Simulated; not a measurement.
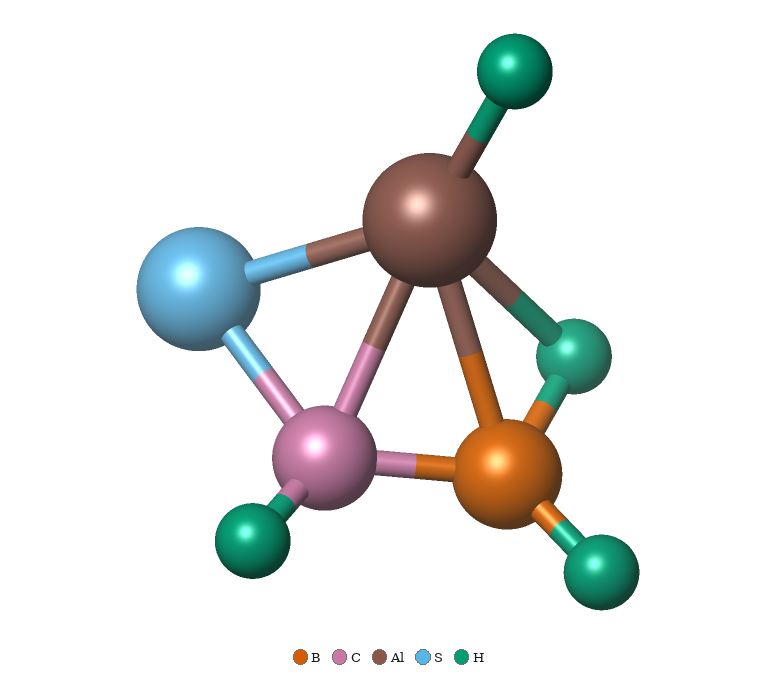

The computed structure is the end point of a PBE0-D4/def2-TZVP optimisation. No frequency run is at hand to confirm it as a minimum. Properties computed with RKS PBE0-D4/def2-TZVPP.

Estimate the LUMO energy (Kohn–Sham orbital).

Answer. −1.27 eV.

Give the HOMO energy (Kohn–Sham orbital) at this level.

Answer. −6.47 eV.

Give the dispersion correction at this level.

Answer. −15.2 kJ/mol.

The PBE0-D4/def2-TZVPP run behind this (8 atoms in its input) needed 3.2 s on 2 threads of Arm Neoverse V2. The host was shared, and the program was a development build.
